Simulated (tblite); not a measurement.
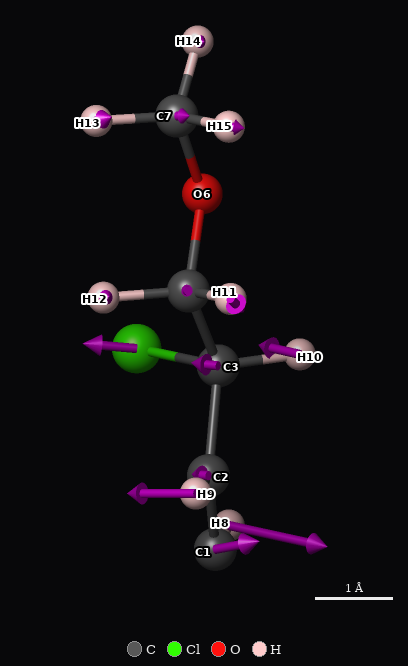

A relaxation of C5H8ClO (multiplicity 2). The starting structure is drawn; purple arrows show the displacements, at their true length. The two geometries are superimposed by the best rigid fit.

A ball-and-stick model, seen from a free direction.

Level of theory: tblite, GFN2-xTB geometry optimisation, gas phase. 

> Atoms of which element are displaced furthest, and by how much?

Hydrogen: up to 1.58 Å, against 0.72 Å for chlorine.

> What did the optimiser do to the structure, and how much energy did it gain?

After 122 geometry steps the energy has fallen by 53.0 kJ/mol. The largest move after the best rigid fit is that of an H atom, 1.58 Å. Largest moves by element: H 1.58 Å, Cl 0.72 Å, C 0.71 Å, O 0.05 Å. Some distances before and after: C–C 1.341 → 1.289 Å, C–H 1.102 → 1.064 Å, C–H 1.125 → 1.091 Å, C–C 1.500 → 1.521 Å. Among the angles between lasting bonds that change: C–C–H 117.7° → 139.6°, C–C–C 118.9° → 125.2°, C–C–H 119.3° → 113.1°. Among other motions, groups turn about C–C by about 65°.

Run time: the GFN2-xTB geometry optimisation behind this (15 atoms in its input) took 0.79 s of wall time on one thread of Arm Neoverse V1, with a peak memory of 0.18 GiB. The host was shared with other jobs.
